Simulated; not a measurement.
# One shape, several levels: doublet OH

We compute a comparison of 6 runs (UHF/3-21G, U-r2SCAN0/3-21G, U-wB97M-V/3-21G, U-wB97X/cc-pVDZ, USVWN5/cc-pVDZ, UCCSD/3-21G) of doublet OH. 

The calculation is run with an electronic-structure code.

2 further runs of the same task are left out: 2 that didn't finish.

## Step 1: Starting point

OH: 2 atoms, total charge 0, spin state doublet. As SMILES of the parent species, `[OH-]`. The coordinates come from a PBE0-D4/def2-TZVPD relaxation. That shape belongs to the parent species and isn't relaxed for this state.

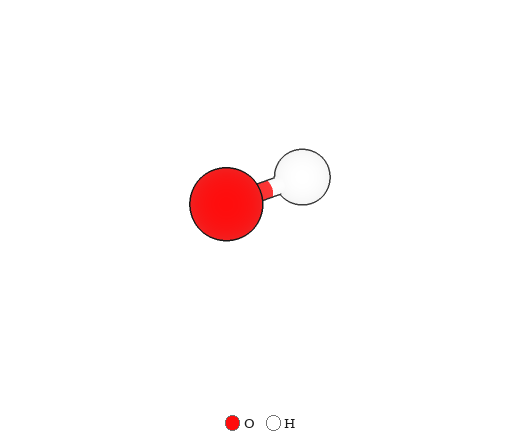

The structure, seen from a chosen angle (oxygen red, hydrogen white).

## Step 2: The energy at UHF/3-21G (run 1)

Input file job.yaml:

```yaml
crystal:
  periodic: [false, false, false]
  atoms:
    - {symbol: O, position_ang: [0.411800, -0.131800, 0.212500]}
    - {symbol: H, position_ang: [-0.411800, 0.131800, -0.212500]}
basis:
  gaussian:
    orbitals: 3-21G.json
magnetization:
  spin_polarized: true
  initial_magnetization: 1
hamiltonian:
  xc: hf
accuracy: high
```

The basis set 3-21G is read from a file made from the Basis Set Exchange's data (not shown).

Started as:

```
$ dft run job.yaml --threads 1 --pin off --max-ram 2610MiB --events-out events.jsonl --progress --plain --runs-dir runs
```

The log of the run:

```text
Warning: RAYON_NUM_THREADS=1 ignored (pool sized by the plan → 1); use --threads N
Functional definition: HF
  name "HF"
  exchange = exact_x
  correlation = 0
150 factors; integrals over basis functions are off by at most 1.5e-8 eV
mean field evaluation 1: about -2039.6515 eV, gradient 9.0e0 eV
mean field evaluation 2: about -2039.6513 eV, gradient 9.0e0 eV
mean field evaluation 4: about -2040.0295 eV, gradient 6.4e-1 eV
mean field evaluation 8: about -2040.0320 eV, gradient 3.2e-4 eV
mean field -2040.03204850 eV, -74.9697949988 hartree, gradient 1.3e-8 eV, S^2 0.752967; 0 other end points of the search recorded, 0 dependent functions left out
reference -2040.03204850 eV, -74.9697949988 hartree; 5, 4 occupied and 6, 7 virtual orbitals, 150 factors
Total energy: -2040.03204850 eV, -74.9697949988 hartree
```

Wall time 0.04 s (1 thread of Arm Neoverse V2, shared host).

## Step 3: The energy at U-r2SCAN0/3-21G (run 2)

Input file in.yaml:

```yaml
crystal:
  periodic: [false, false, false]
  atoms:
    - {symbol: O, position_ang: [0.411800, -0.131800, 0.212500]}
    - {symbol: H, position_ang: [-0.411800, 0.131800, -0.212500]}
basis:
  gaussian:
    orbitals: 3-21G.json
magnetization:
  spin_polarized: true
  initial_magnetization: 1
hamiltonian:
  xc: {name: r2SCAN0}
accuracy: high
```

The basis set 3-21G is read from a file made from the Basis Set Exchange's data (not shown).

Started as:

```
$ dft run in.yaml --threads 1 --pin off --max-ram 2610MiB --events-out events.jsonl --progress --plain --runs-dir runs
```

The log of the run:

```text
Warning: RAYON_NUM_THREADS=1 ignored (pool sized by the plan → 1); use --threads N
Functional definition: r2SCAN0
  name "r2SCAN0"
  parameter a = 0.25
  parameter k0 = 0.174
  parameter k1 = 0.065
  parameter a1 = 4.9479
  exchange = (1 - a)*r2scan_x(k0 = k0, k1 = k1, a1 = a1) + a*exact_x
  correlation = r2scan_c
150 factors; integrals over basis functions are off by at most 1.5e-8 eV
mean field evaluation 1: about -2047.3265 eV, gradient 1.3e1 eV
mean field evaluation 2: about -2047.5838 eV, gradient 1.0e1 eV
mean field evaluation 4: about -2047.9008 eV, gradient 2.1e-1 eV
mean field evaluation 8: about -2047.8991 eV, gradient 8.3e-3 eV
mean field evaluation 16: about -2047.8991 eV, gradient 9.4e-8 eV
mean field -2047.89911172 eV, -75.2589042397 hartree, gradient 9.4e-8 eV, S^2 0.751464; 0 other end points of the search recorded, 0 dependent functions left out
reference -2047.89911197 eV, -75.2589042490 hartree; 5, 4 occupied and 6, 7 virtual orbitals, 150 factors
Total energy: -2047.89911197 eV, -75.2589042490 hartree
```

Run time: 0.98 s. Hardware: 1 thread of Arm Neoverse V2, shared host; peak memory 0.11 GiB.

Run 3 isn't shown in full; the table further down has it.

## Step 4: The energy at U-wB97X/cc-pVDZ (run 4)

Input file run.yaml:

```yaml
crystal:
  periodic: [false, false, false]
  atoms:
    - {symbol: O, position_ang: [0.411800, -0.131800, 0.212500]}
    - {symbol: H, position_ang: [-0.411800, 0.131800, -0.212500]}
basis:
  gaussian: {orbitals: cc-pVDZ}
magnetization: {spin_polarized: true, initial_magnetization: 1}
hamiltonian: {xc: {name: wB97X}}
accuracy: high
```

Started as:

```
$ dft run run.yaml --threads 1 --pin off --max-ram 2610MiB --events-out events.jsonl --progress --plain --runs-dir runs
```

The log of the run:

```text
Warning: RAYON_NUM_THREADS=1 ignored (pool sized by the plan → 1); use --threads N
Functional definition: wB97X
  name "wB97X"
  parameter omega = 0.3/bohr
  parameter cx = 0.157706
  parameter cx1 = 0.726479
  parameter cx2 = 1.04760
  parameter cx3 = -5.70635
  parameter cx4 = 13.2794
  parameter css1 = -4.33879
  parameter css2 = 18.2308
  parameter css3 = -31.7430
  parameter css4 = 17.2901
  parameter cos1 = 2.37031
  parameter cos2 = -11.3995
  parameter cos3 = 6.58405
  parameter cos4 = -3.78132
  exchange = spin_sum(e_x_unif_sr(omega)*poly(b97_u_x, 1 - cx, cx1, cx2, cx3, cx4)) + cx*exact_x_sr(omega)
      + exact_x_lr(omega)
  correlation = spin_sum(e_c_pw_same_spin*poly(b97_u_same, 1, css1, css2, css3, css4))
      + integral(e_c_pw_opposite_spin*poly(b97_u_opposite, 1, cos1, cos2, cos3, cos4))
305 factors; integrals over basis functions are off by at most 1.6e-9 eV
104 factors; integrals over basis functions are off by at most 9.8e-10 eV
mean field evaluation 1: about -2059.4532 eV, gradient 1.4e1 eV
mean field evaluation 2: about -2059.8710 eV, gradient 1.0e1 eV
mean field evaluation 4: about -2060.2087 eV, gradient 1.0e-1 eV
mean field evaluation 8: about -2060.2072 eV, gradient 1.0e-3 eV
mean field evaluation 16: about -2060.2072 eV, gradient 2.7e-8 eV
mean field -2060.20715963 eV, -75.7112166579 hartree, gradient 2.7e-8 eV, S^2 0.752038; 0 other end points of the search recorded, 0 dependent functions left out
reference -2060.20715856 eV, -75.7112166184 hartree; 5, 4 occupied and 14, 15 virtual orbitals, 305 factors
Total energy: -2060.20715856 eV, -75.7112166184 hartree
```

Run time: 2 s. Hardware: 1 thread of Arm Neoverse V2, shared host; peak memory 0.17 GiB.

Run 5 isn't shown in full; the table further down has it.

## Step 5: The energy at UCCSD/3-21G (run 6)

Input file molecule.yaml:

```yaml
crystal:
  periodic: [false, false, false]
  atoms:
    - symbol: O
      position_ang: [0.411800, -0.131800, 0.212500]
    - symbol: H
      position_ang: [-0.411800, 0.131800, -0.212500]
basis:
  gaussian: {orbitals: 3-21G.json}
magnetization: {spin_polarized: true, initial_magnetization: 1}
correlation: {method: ccsd, frozen_orbitals: {H: 0, O: 1}}
accuracy: high
scf: {omitted_lower_state_checks: [cluster_reference, increment]}
```

The basis set 3-21G is read from a file made from the Basis Set Exchange's data (not shown).

Started as:

```
$ dft run molecule.yaml --threads 1 --pin off --max-ram 2610MiB --events-out events.jsonl --progress --plain --runs-dir runs
```

The log of the run:

```text
Warning: RAYON_NUM_THREADS=1 ignored (pool sized by the plan → 1); use --threads N
[... 12 lines left out ...]
1 core orbitals not correlated: weight in the atoms' cores, before any rotation towards them, 1.000 or more for the frozen orbitals, at most 0.000 for the correlated occupied ones
[... 19 lines left out ...]
Total energy: -2042.56796223 eV, -75.0629881098 hartree
Checks for a lower state left out: cluster_reference, increment
```

Run time: 0.18 s. Hardware: 1 thread of Arm Neoverse V2, shared host.

## Step 6: All runs side by side

| run | level | frozen core orbitals | energy (Eh) | ⟨S²⟩ | wall time |
| --- | --- | --- | --- | --- | --- |
| 1 | UHF/3-21G | – | -74.969795 | 0.753 | 0.04 s |
| 2 | U-r2SCAN0/3-21G | – | -75.258904 | 0.751 | 0.98 s |
| 3 | U-wB97M-V/3-21G | – | -75.277240 | 0.751 | 3.6 s |
| 4 | U-wB97X/cc-pVDZ | – | -75.711217 | 0.752 | 2 s |
| 5 | USVWN5/cc-pVDZ | – | -75.158895 | 0.751 | 0.32 s |
| 6 | UCCSD/3-21G | 1 | -75.062988 | 0.753 | 0.18 s |

## Step 7: What came out

| quantity | value |
| --- | --- |
| run 6: total energy | -75.06299 Eh |
| run 6: correlation energy (1 core orbital frozen) | -93.2 mEh |
| run 6: ⟨S²⟩ of the reference determinant | 0.753 |
| run 6: T1 diagnostic | 0.005 |

What this shows: Totals of different functionals can't be ranked against each other. All runs together took 7.1 s, the longest 3.6 s.
